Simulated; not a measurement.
**Stretching the linear Ca chain**

Aim: how do moment and conductance of the linear Ca chain follow its length?

Program: an electronic-structure code. Level of theory: DFT RPBE, plane waves, PAW; relaxation of a chain's period, in the first sound run; inputs show where later runs differ. Results are calculated unless marked as measured.

### Step 1. The structure

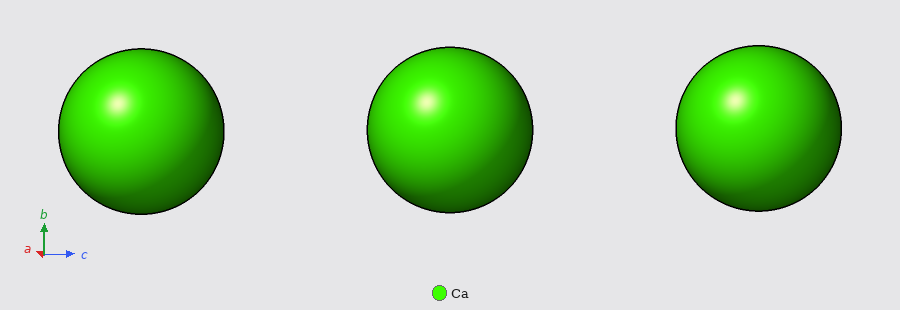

Start, viewed from the side, with the c axis across the page; calcium green. 1×1×2 cells are drawn. Some periodic images of atoms are drawn too.

The cell holds 1 atom: 1 Ca. Cell: a = 7.500 Å, b = 7.500 Å, c = 3.274 Å, α = 90.0°, β = 90.0°, γ = 90.0°. Vacuum lies along a and b. The structure's axis is c.

### Step 2. The relaxed wire

Band widths follow the bond lengths, so the chain is relaxed first. The atoms and the third cell vector are free; the box across stays fixed as vacuum. Moments are seeded so that a magnetic state can form if it lies lower. A Fermi-Dirac smearing is set since the result may be a metal. The pressure printed is a third of the stress's trace over the whole box, vacuum included; only the stress along the axis is relaxed.

Input file input.yaml:

```yaml
crystal:
  lattice:
    - [7.5, 0.0, 0.0]
    - [0.0, 7.5, 0.0]
    - [0.0, 0.0, 3.2736]
  atoms:
    - { symbol: Ca, position: [0.5, 0.5, 0.0], spin: 0.5 }
magnetization:
  spin_polarized: true
kpoints:
  mp_grid: { grid: [1, 1, 25] }
scf:
  occupations: { method: fermi_dirac, width: 0.05 }
hamiltonian:
  xc: rpbe
relax:
  cell: { fix: [a, b, alpha, beta, gamma] }
  max_steps: 60
```

Run with:

```console
$ dft run input.yaml --threads 4 --pin off --max-ram 8192MiB --backend cpu --events-out ev --progress --plain --runs-dir out
```

Numbers of over 12 decimals in the logs are rounded to 6 here.

What it wrote:

```text
Engine: dft, aarch64-unknown-linux-gnu
Pseudopotentials: kind: paw
Pseudopotential: Ca, paw, valence charge 10, recommended cutoff 420 eV (normal), Ca.paw
Functional definition: RPBE
  parameter kappa = 0.804
  parameter beta = 0.066725
  exchange = rpbe_x(kappa = kappa, mu = beta*pi^2/3)
  correlation = pbe_c(beta = beta)
Crystal: 1 atoms, lattice volume = 184.140 Å³
Basis set: ecut = 420 eV, 3643 PW (Γ), exchange–correlation on 108×108×48 points (8 copies of the dense FFT grid, shifted against one another)
Bands: 10, of which v1, the nominal top of the filled ones, is band 5 counted from 1 (4 counted from 0)
Symmetry: 16 space group operations
Space group: P4/mmm (ITA 123), of the structure as read, at distance tolerance 5.7e-5 Å
Magnetic group: BNS 123.339 (UNI 999), of the structure as read, at distance tolerance 5.7e-5 Å
k-points: 13 of 25
Non-local potential: Ca, projectors of the file, l = 0: 3, l = 1: 2, l = 2: 2
PAW form: soft (Blöchl's): semilocal exchange-correlation on the pseudo side does not see the compensation charge
PAW frozen core: Ca, regenerated for the run's functional, and the local potential with it (the file was generated under x = pbe(κ = 0.804, μ = 0.219515), c = pbe(β = 0.066725))
PAW one-centre angular grid: Ca, 110 points (default); XC on 64 Gauss nodes
Initial density: superposition of atomic densities (neutral atoms: chi_scale 0, normalization atom)
Starting moments: Σ|m| = 0.5 μB on 1 of 1 site
Initial wavefunctions: pseudopotential atomic-orbital guess
Functional: x = rpbe, c = pbe(β = 0.066725)
SCF iter   1: F=—  HF=-1819.764805 eV  |F-HF|=—  |Δ(HF+E_count)|=         —  Δρ=9.18e-3 (↑6.90e-3 ↓9.18e-3)  dr2=7.15e-1  dr2_m=5.55e-2  M=0.466 μB ∫|m|=0.466 μB  β_m=0.30  ethr=3.10e-3  ⟨swp⟩=8.4  Hψ=2303  notcnv=0
preconditioner: auto → LDOS  [metal: Δε(μ)=0.048 eV  Ē_g=2.186 eV  σ=0.050 eV  W_gap=0.23  n_scr=12 (ndim 8)  ℏωp=3.9 eV  f_vac=0.443  D(μ)=3.62/eV (n_scr^D=20)]
spin=Collinear: LDOS preconditioning applied to the charge; magnetization (m = ρ↑ − ρ↓) channel mixes plain (no charge-response kernel on spin).
SCF iter   2: F=—  HF=-1819.726222 eV  |F-HF|=—  |Δ(HF+E_count)|=   3.86e-2  Δρ=7.15e-3 (↑5.49e-3 ↓7.15e-3)  dr2=5.39e-1  dr2_m=2.96e-2  M=0.469 μB ∫|m|=0.469 μB  β_m=0.30  ethr=3.10e-3  ⟨swp⟩=1.9  Hψ=525  notcnv=0
SCF iter   3: F=—  HF=-1819.534663 eV  |F-HF|=—  |Δ(HF+E_count)|=   1.92e-1  Δρ=5.01e-3 (↑5.01e-3 ↓4.31e-3)  dr2=4.80e-2  dr2_m=2.38e-2  M=0.382 μB ∫|m|=0.382 μB  β_m=0.30  ethr=3.10e-3  ⟨swp⟩=3.8  Hψ=554  notcnv=0
SCF iter   4: F=—  HF=-1819.621812 eV  |F-HF|=—  |Δ(HF+E_count)|=   8.71e-2  Δρ=3.03e-3 (↑2.59e-3 ↓3.03e-3)  dr2=4.45e-2  dr2_m=1.03e-2  M=0.438 μB ∫|m|=0.438 μB  β_m=1.00  ethr=4.80e-4  ⟨swp⟩=3.0  Hψ=542  notcnv=0
SCF iter   5: F=—  HF=-1819.636768 eV  |F-HF|=—  |Δ(HF+E_count)|=   1.50e-2  Δρ=6.53e-4 (↑5.72e-4 ↓6.53e-4)  dr2=1.80e-3  dr2_m=2.29e-4  M=0.437 μB ∫|m|=0.444 μB  β_m=0.30  ethr=4.45e-4  ⟨swp⟩=3.1  Hψ=486  notcnv=0
SCF iter   6: F=—  HF=-1819.640088 eV  |F-HF|=—  |Δ(HF+E_count)|=   3.32e-3  Δρ=4.98e-4 (↑4.90e-4 ↓4.98e-4)  dr2=1.34e-3  dr2_m=1.57e-4  M=0.441 μB ∫|m|=0.450 μB  β_m=1.00  ethr=1.80e-5  ⟨swp⟩=2.1  Hψ=405  notcnv=0
SCF iter   7: F=—  HF=-1819.644905 eV  |F-HF|=—  |Δ(HF+E_count)|=   4.82e-3  Δρ=2.89e-4 (↑2.89e-4 ↓2.55e-4)  dr2=2.15e-4  dr2_m=2.59e-5  M=0.448 μB ∫|m|=0.464 μB  β_m=1.00  ethr=1.34e-5  ⟨swp⟩=3.0  Hψ=520  notcnv=0
SCF iter   8: F=—  HF=-1819.645669 eV  |F-HF|=—  |Δ(HF+E_count)|=   7.63e-4  Δρ=1.43e-4 (↑1.25e-4 ↓1.43e-4)  dr2=1.16e-4  dr2_m=3.44e-6  M=0.449 μB ∫|m|=0.470 μB  β_m=1.00  ethr=2.15e-6  ⟨swp⟩=2.6  Hψ=457  notcnv=0
SCF iter   9: F=—  HF=-1819.645892 eV  |F-HF|=—  |Δ(HF+E_count)|=   2.23e-4  Δρ=7.56e-5 (↑5.03e-5 ↓7.56e-5)  dr2=7.64e-5  dr2_m=7.69e-7  M=0.450 μB ∫|m|=0.472 μB  β_m=0.30  ethr=1.16e-6  ⟨swp⟩=2.1  Hψ=324  notcnv=0
Mixer restart at iter 9: flushing history
spin-set hold released at iteration 9 (site moments contracting): the magnetisation degrees of freedom join the quasi-Newton model from the next iteration; the mixer history was flushed
SCF iter  10: F=—  HF=-1819.645921 eV  |F-HF|=—  |Δ(HF+E_count)|=   2.91e-5  Δρ=6.16e-5 (↑3.87e-5 ↓6.16e-5)  dr2=5.03e-5  dr2_m=6.26e-7  M=0.450 μB ∫|m|=0.473 μB  β_m=0.65  ethr=7.64e-7  ⟨swp⟩=1.0  Hψ=260  notcnv=0
SCF iter  11: F=—  HF=-1819.645967 eV  |F-HF|=—  |Δ(HF+E_count)|=   4.64e-5  Δρ=2.43e-5 (↑1.27e-5 ↓2.43e-5)  dr2=4.40e-6  dr2_m=2.68e-7  M=0.452 μB ∫|m|=0.475 μB  β_m=0.82  ethr=5.03e-7  ⟨swp⟩=1.9  Hψ=298  notcnv=0
SCF iter  12: F=—  HF=-1819.645979 eV  |F-HF|=—  |Δ(HF+E_count)|=   1.18e-5  Δρ=1.00e-5 (↑6.19e-6 ↓1.00e-5)  dr2=3.30e-7  dr2_m=8.36e-8  M=0.452 μB ∫|m|=0.476 μB  β_m=0.91  ethr=4.40e-8  ⟨swp⟩=2.0  Hψ=312  notcnv=0
SCF iter  13: F=—  HF=-1819.645980 eV  |F-HF|=—  |Δ(HF+E_count)|=   1.63e-6  Δρ=3.38e-6 (↑3.38e-6 ↓2.70e-6)  dr2=5.70e-9  dr2_m=1.41e-8  M=0.453 μB ∫|m|=0.477 μB  β_m=0.96  ethr=1.00e-9  ⟨swp⟩=4.8  Hψ=777  notcnv=0
SCF iter  14: F=—  HF=-1819.645981 eV  |F-HF|=—  |Δ(HF+E_count)|=   1.33e-7  Δρ=1.46e-6 (↑1.34e-6 ↓1.46e-6)  dr2=7.65e-10  dr2_m=2.95e-9  M=0.453 μB ∫|m|=0.477 μB  β_m=0.98  ethr=5.70e-11  ⟨swp⟩=3.9  Hψ=656  notcnv=0
SCF iter  15: F=—  HF=-1819.645981 eV  |F-HF|=—  |Δ(HF+E_count)|=   3.93e-8  Δρ=4.25e-7 (↑4.25e-7 ↓4.23e-7)  dr2=2.19e-10  dr2_m=2.72e-10  M=0.453 μB ∫|m|=0.477 μB  β_m=0.99  ethr=7.65e-12  ⟨swp⟩=3.8  Hψ=643  notcnv=0
SCF iter  16: F=-1819.645981 eV  HF=-1819.645981 eV  |F-HF|=2.09e-10  |Δ(HF+E_count)|=   4.70e-9  Δρ=9.57e-8 (↑7.56e-8 ↓9.57e-8)  dr2=4.80e-11  dr2_m=4.01e-12  M=0.453 μB ∫|m|=0.478 μB  ethr=2.19e-12  ⟨swp⟩=3.5  Hψ=578  notcnv=0
SCF 1 converged in 16 iterations: F = -1819.645981 eV  dr2 = 4.80e-11
  greatest PAW one-centre occupation: 0.996 electrons in one spin orbital (limit 2), on the Ca atom at site 0 (counted from 0), in its partial waves of l = 0
relax step   1: F+E_penalty+E_count = -1819.64598058 eV  Δ(F+E_penalty+E_count) = +0.000e0 eV  max|allowed force component| = 0.000e0 eV/Å  Δτ_max = 0.0000 Å  P = +0.577 GPa  Ω = 184.140 Å³  fix = [a, b, alpha, beta, gamma]  reactions: a -0.487, b -0.487 GPa  (16 SCF iters, dr2 threshold 1.00e-7 eV, accepted)
Crystal: 1 atoms, lattice volume = 192.238 Å³
Basis set: ecut = 420 eV, 3771 PW (Γ), exchange–correlation on 108×108×48 points (8 copies of the dense FFT grid, shifted against one another)
Initial density: handed on by an earlier stage of this run
Starting moments: Σ|m| = 0.5 μB on 1 of 1 site; this step starts from the density that it was given
Initial wavefunctions: those handed on with the density
[...]
relax step   3: F+E_penalty+E_count = -1819.87480671 eV  Δ(F+E_penalty+E_count) = -1.042e-1 eV  max|allowed force component| = 0.000e0 eV/Å  Δτ_max = 0.0000 Å  P = +0.178 GPa  Ω = 201.215 Å³  energy of the carried Pulay correction = -1.992e-4 eV  fix = [a, b, alpha, beta, gamma]  reactions: a -0.521, b -0.521 GPa  (12 SCF iters, dr2 threshold 1.00e-7 eV, accepted)
[...]
relax step   4: F+E_penalty+E_count = -1819.94385735 eV  Δ(F+E_penalty+E_count) = -6.905e-2 eV  max|allowed force component| = 0.000e0 eV/Å  Δτ_max = 0.0000 Å  P = -0.043 GPa  Ω = 210.192 Å³  energy of the carried Pulay correction = -2.956e-4 eV  fix = [a, b, alpha, beta, gamma]  reactions: a -0.527, b -0.527 GPa  (12 SCF iters, dr2 threshold 1.00e-7 eV, accepted)
[...]
relax step   5: F+E_penalty+E_count = -1819.98120121 eV  Δ(F+E_penalty+E_count) = -3.734e-2 eV  max|allowed force component| = 0.000e0 eV/Å  Δτ_max = 0.0000 Å  P = -0.210 GPa  Ω = 219.169 Å³  energy of the carried Pulay correction = -3.866e-4 eV  fix = [a, b, alpha, beta, gamma]  reactions: a -0.533, b -0.533 GPa  (15 SCF iters, dr2 threshold 1.00e-7 eV, accepted)
[...]
relax step   6: F+E_penalty+E_count = -1819.99301264 eV  Δ(F+E_penalty+E_count) = -1.181e-2 eV  max|allowed force component| = 0.000e0 eV/Å  Δτ_max = 0.0000 Å  P = -0.355 GPa  Ω = 227.838 Å³  energy of the carried Pulay correction = -4.699e-4 eV  fix = [a, b, alpha, beta, gamma]  reactions: a -0.533, b -0.533 GPa  (11 SCF iters, dr2 threshold 1.00e-7 eV, accepted)
[...]
relax step   7: F+E_penalty+E_count = -1819.99795695 eV  Δ(F+E_penalty+E_count) = -4.944e-3 eV  max|allowed force component| = 0.000e0 eV/Å  Δτ_max = 0.0000 Å  P = -0.321 GPa  Ω = 227.838 Å³  fix = [a, b, alpha, beta, gamma]  reactions: a -0.528, b -0.528 GPa  stress off target by 9.17e-2 GPa on what of the cell is left free  SCF on the basis re-selected at this cell (its energy is not comparable with the rows above)  (9 SCF iters)
[...]
relax step   8: F+E_penalty+E_count = -1819.99854764 eV  Δ(F+E_penalty+E_count) = -5.907e-4 eV  max|allowed force component| = 0.000e0 eV/Å  Δτ_max = 0.0000 Å  P = -0.342 GPa  Ω = 229.499 Å³  energy of the carried Pulay correction = -2.096e-5 eV  fix = [a, b, alpha, beta, gamma]  reactions: a -0.526, b -0.526 GPa  (9 SCF iters, dr2 threshold 2.10e-8 eV, accepted)
[...]
relax step   9: F+E_penalty+E_count = -1819.99860080 eV  Δ(F+E_penalty+E_count) = -5.317e-5 eV  max|allowed force component| = 0.000e0 eV/Å  Δτ_max = 0.0000 Å  P = -0.350 GPa  Ω = 230.196 Å³  energy of the carried Pulay correction = -2.968e-5 eV  fix = [a, b, alpha, beta, gamma]  reactions: a -0.526, b -0.526 GPa  (9 SCF iters, accepted)
iter 1 solved again at ethr=3.93e-6 eV; its pass at ethr=3.10e-3 eV (dr2=3.93e-4 eV) is discarded
SCF iter   1: F=—  HF=-1819.998668 eV  |F-HF|=—  |Δ(HF+E_count)|=         —  Δρ=3.43e-6 (↑3.34e-6 ↓3.43e-6)  dr2=1.47e-8  dr2_m=1.37e-10  M=-0.000 μB ∫|m|=0.277 μB  β_m=0.30  ethr=3.93e-6  ⟨swp⟩=3.0  Hψ=3035  notcnv=0
eigensolver tolerance schedule: the retry pair's looser diagonalisation over-reported the residual by 26630.96 of it (diagonalisation noise at an unbounded share of the residual, at the tolerance the schedule requests for it); recorded, not acted on — ethr = c·dr2/N_el stays at c = 1.0e-1
preconditioner: auto → none  [insulator: Δε(μ)=0.329 eV  Ē_g=2.048 eV  σ=0.050 eV  W_gap=0.91  n_scr=10 (ndim 8)  ℏωp=3.5 eV  f_vac=0.411  D(μ)=0.29/eV (n_scr^D=0)  ε∞_Penn≈3.9]
SCF iter   2: F=—  HF=-1819.998624 eV  |F-HF|=—  |Δ(HF+E_count)|=   4.40e-5  Δρ=2.32e-6 (↑2.32e-6 ↓2.29e-6)  dr2=6.12e-9  dr2_m=4.10e-11  M=-0.000 μB ∫|m|=0.277 μB  β_m=0.44  ethr=1.47e-10  ⟨swp⟩=3.4  Hψ=566  notcnv=0
SCF iter   3: F=—  HF=-1819.998630 eV  |F-HF|=—  |Δ(HF+E_count)|=   6.21e-6  Δρ=1.15e-6 (↑1.15e-6 ↓1.14e-6)  dr2=1.39e-9  dr2_m=1.04e-11  M=-0.000 μB ∫|m|=0.277 μB  β_m=0.61  ethr=6.12e-11  ⟨swp⟩=3.0  Hψ=338  notcnv=0
SCF iter   4: F=—  HF=-1819.998632 eV  |F-HF|=—  |Δ(HF+E_count)|=   2.15e-6  Δρ=9.25e-8 (↑9.25e-8 ↓8.76e-8)  dr2=2.97e-11  dr2_m=4.60e-13  M=-0.000 μB ∫|m|=0.277 μB  β_m=0.60  ethr=1.39e-11  ⟨swp⟩=3.1  Hψ=441  notcnv=0
SCF iter   5: F=-1819.998632 eV  HF=-1819.998632 eV  |F-HF|=2.13e-9  |Δ(HF+E_count)|=   1.09e-7  Δρ=4.75e-8 (↑4.75e-8 ↓3.86e-8)  dr2=8.22e-12  dr2_m=2.16e-13  M=-0.000 μB ∫|m|=0.277 μB  ethr=1.00e-12  ⟨swp⟩=7.1  Hψ=934  notcnv=0
the net moment that the starting moments add up to was not kept: the SCF closed with a net magnetisation of 2.9e-4 μB in size, at most 0.1 of the 0.5 μB that the starting moments add up to as vectors. Its absolute magnetisation is 2.8e-1 μB, where they sum to 0.5 μB in size (1 site): that figure counts also what cancels out within the cell.
SCF 10 converged in 5 iterations: F = -1819.998632 eV  dr2 = 8.22e-12
relax step  10: F+E_penalty+E_count = -1819.99863179 eV  Δ(F+E_penalty+E_count) = -3.099e-5 eV  max|allowed force component| = 0.000e0 eV/Å  Δτ_max = 0.0000 Å  P = -0.350 GPa  Ω = 230.196 Å³  fix = [a, b, alpha, beta, gamma]  reactions: a -0.526, b -0.526 GPa  stress off target by 1.54e-3 GPa on what of the cell is left free  SCF on the basis re-selected at this cell (its energy is not comparable with the rows above)  (5 SCF iters)
basis re-selected at this cell: Δ(F+E_penalty+E_count) = -3.099e-5 eV, ΔP = +0.000 GPa vs the last step (what re-selecting the basis moved, of the pressure what is left beyond the Pulay correction that the steps carried, after the strain that the cell walked since its last selection, with what the two solves' SCF thresholds leave and, on support functions, any second-order correction that the steps lacked; it is no measure of the basis error at this ecutwfc). This SCF's stress stands 1.54e-3 GPa from its target on what of the cell is left free (relax.cell.stress_tol is 5.00e-2 GPa) and its largest allowed force component is 0.00e0 eV/Å (relax.f_tol is 1.00e-2 eV/Å): [rest of the remark cut]
SCF converged after 5 iterations
Magnetization: -0.0003 μB (4.9999 up, 5.0001 down)
Absolute magnetization: 0.2825 μB (∫|ρ↑−ρ↓|, with the PAW one-centre terms)
Spin contamination: 0.0616 ħ² per cell (⟨S²⟩ above its minimum at these occupations)
Per-site moments (μB) at R_I (Å): [(-0.00624158, 1.688102)]
Free energy (F): -1819.998632 eV
Harris-Foulkes:  -1819.998632 eV  (|F-HF|=2.13e-9)
Internal energy: -1819.994746 eV  (E = F + TS)
E sigma→0 (E₀):  -1819.996689 eV
Entropy (-TS):   -0.003885 eV (-3.885 meV/atom)
Fermi energy:    -0.794848 eV
--- Per-component energies (eV) ---
  E_band       = -251.709211
  E_kinetic    = 270.974005
  E_local      = -1382.304850  (includes V_loc(G=0)·N_el)
  E_nonlocal   = 62.378075
  E_hartree    = 513.580305
  E_xc         = -134.099060
  E_vxc        = -166.200862  (∫ρ·V_xc dr)
  E_paw        = -861.711211  (= ΣΔE_a)
  E_vpaw       = -63.716185  (= ΣTr[D̂ρ^β])
  E_aug_tail   = -0.000006  (compensation charges beyond the density's cutoff)
  E_ewald      = -288.760763
  E_core_change = -0.051242  (= ΣΔE_core)
  E_smearing   = -0.003885  (= −TS)
  E_closure    = 0.000000  (closes the sum)
  Σ components = -1819.998632   (vs F -1819.998632, Δ=0.00e0)
--- Forces (eV/Å), atoms counted from 1 ---
  atom   1  Ca     0.00000000     0.00000000     0.00000000
  max |Σ_I F_I| component: 9.47e-29 eV/Å
--- Stress (GPa, compression-positive) ---
       -0.525904       0.000000       0.000000
        0.000000      -0.525904       0.000000
        0.000000       0.000000       0.001544
  P = ⅓ Tr σ = -0.3501 GPa (-3.501 kbar)
--- Relaxed structure (8 steps of the walk, 8 accepted, 2 SCFs on fresh bases) ---
  F+E_penalty+E_count = -1819.99863179 eV   max|allowed force component| = 0.000e0 eV/Å   (the final SCF, on the basis selected at the relaxed cell)
  cell:  # Å, volume = 230.1957 Å³
    - [7.5, 0.0, 0.0]
    - [0.0, 7.5, 0.0]
    - [0.0, 0.0, 4.092369]
  atoms:
    - { symbol: Ca, position: [0.5, 0.5, 0.0] }
```

Run time: 14 s. Hardware: 4 threads of Arm Neoverse V2, shared host; peak memory 0.43 GiB; 52 s of CPU time.

The steps of the relaxation:

| step | energy less that of the first step (eV) | largest force component (eV/Å) | pressure (GPa) | volume (Å³) |
| --- | --- | --- | --- | --- |
| 1 | 0.0000 | 0.0000 | 0.58 | 184.14 |
| 2 | -0.1246 | 0.0000 | 0.39 | 192.24 |
| 3 | -0.2288 | 0.0000 | 0.18 | 201.21 |
| 4 | -0.2979 | 0.0000 | -0.04 | 210.19 |
| 5 | -0.3352 | 0.0000 | -0.21 | 219.17 |
| 6 | -0.3470 | 0.0000 | -0.36 | 227.84 |
| 7* | -0.3520 | 0.0000 | -0.32 | 227.84 |
| 8 | -0.3526 | 0.0000 | -0.34 | 229.50 |
| 9 | -0.3526 | 0.0000 | -0.35 | 230.20 |
| 10* | -0.3527 | 0.0000 | -0.35 | 230.20 |

Relaxation steps marked * repeat the geometry before them on a plane-wave basis chosen anew for their cell, so energy and pressure can jump there.

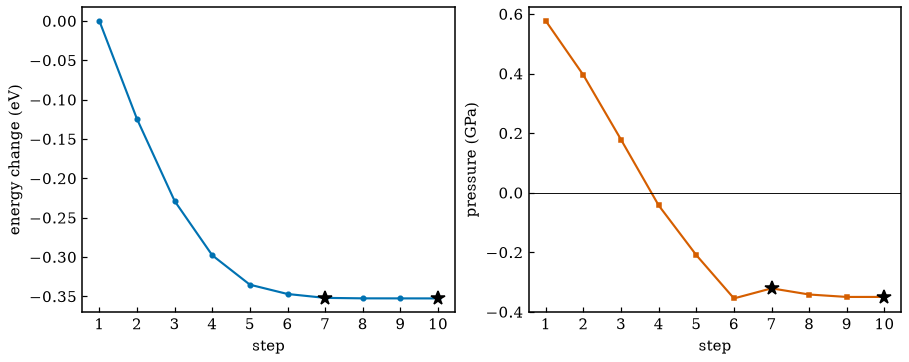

Energy and pressure along the relaxation. Stars mark steps on a basis chosen anew.

| cell as run | before | after | change |
| --- | --- | --- | --- |
| c (Å) | 3.274 | 4.092 | +25.0 % |

The relaxed structure:

```cif
data_structure
_symmetry_space_group_name_H-M 'P 1'
_symmetry_Int_Tables_number 1
_cell_length_a 7.5000
_cell_length_b 7.5000
_cell_length_c 4.0924
_cell_angle_alpha 90.000
_cell_angle_beta 90.000
_cell_angle_gamma 90.000
_cell_volume 230.20
loop_
_atom_site_label
_atom_site_type_symbol
_atom_site_fract_x
_atom_site_fract_y
_atom_site_fract_z
_atom_site_occupancy
Ca1 Ca 0.50000 0.50000 0.00000 1
```

Numbers from this step:

- energy at zero smearing: -1819.9967 eV
- absolute moment: 0.2825 μB
- cell length along the wire: 4.092 Å

The cell's length comes to 4.092 Å with an absolute moment of 0.28 μB a cell. That is +25 % against the start, more than a small adjustment.

The cell grew by 25.0 % in its periodic edges.

(Continued in part 2 of 3.)

[Logs are printed without paths, hosts, clocks, repeated set-up lines and the standing remarks that a program may print on its own settings, such as how far it seeks lower states.]

[Hosts, paths, dates, database ids (printed as entryN), source tags and the programs' standing remarks are cut or masked in the printed files.]
